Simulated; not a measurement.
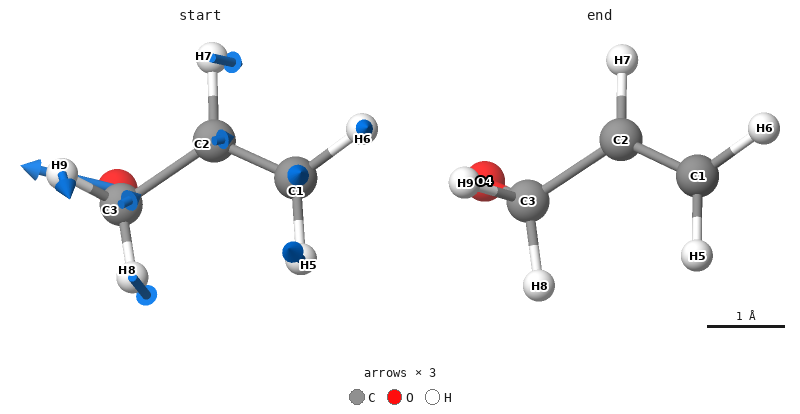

The structure of C₃H₅O (multiplicity 2) (coarse preliminary run) before (left) and after (right) a relaxation, at one scale. The blue arrows give the displacements, 3 times their true length.

The picture is a ball-and-stick view, seen from a free direction.

The start comes from a force field.

Level of theory: UKS PBE-D4/def2-SVP.

Input
```yaml
crystal:
  periodic: [false, false, false]
  atoms:
    - {symbol: C, position_ang: [-0.234800, 1.194100, 0.542000]}
    - {symbol: C, position_ang: [0.391600, 0.310300, -0.163500]}
    - {symbol: C, position_ang: [-0.068600, -1.127300, -0.332300]}
    - {symbol: O, position_ang: [1.013800, -1.830900, 0.212600]}
    - {symbol: H, position_ang: [-1.196900, 0.968100, 1.028200]}
    - {symbol: H, position_ang: [0.087600, 2.268100, 0.606600]}
    - {symbol: H, position_ang: [1.347600, 0.596300, -0.656400]}
    - {symbol: H, position_ang: [-1.010600, -1.199300, 0.097700]}
    - {symbol: H, position_ang: [-0.241300, -1.225600, -1.351900]}
basis:
  gaussian: {orbitals: def2-SVP}
magnetization: {spin_polarized: true, initial_magnetization: 1}
hamiltonian: {xc: pbe, dispersion: d4}
relax: {f_tol: 0.03, max_steps: 200}
```

Question: Summarise the run.

Answer: The atom that moves furthest after the best rigid fit is O4 (0.45 Å). Largest moves by element: O 0.45 Å, H 0.31 Å, C 0.14 Å. Near-neighbour distances that change, for instance: C3–H9 1.039 → 1.142 Å, C3–H8 1.038 → 1.130 Å, C3–O4 1.401 → 1.342 Å, C1–C2 1.293 → 1.344 Å. Bond angles that change, for instance: C2–C3–O4 101.4° → 118.0°, O4–C3–H9 117.6° → 103.8°, O4–C3–H8 120.3° → 113.8°. Among other motions, groups turn about C2–C3 by about 25°. The energy falls by 55.6 kJ/mol in 16 accepted moves (19 points after the start). The largest force component goes from 3.6 to 0.02 eV/Å. The line search rejected the trial steps at points 8, 16, 18 of the run, counted from 0. The run took about 80 core-seconds on a shared host.
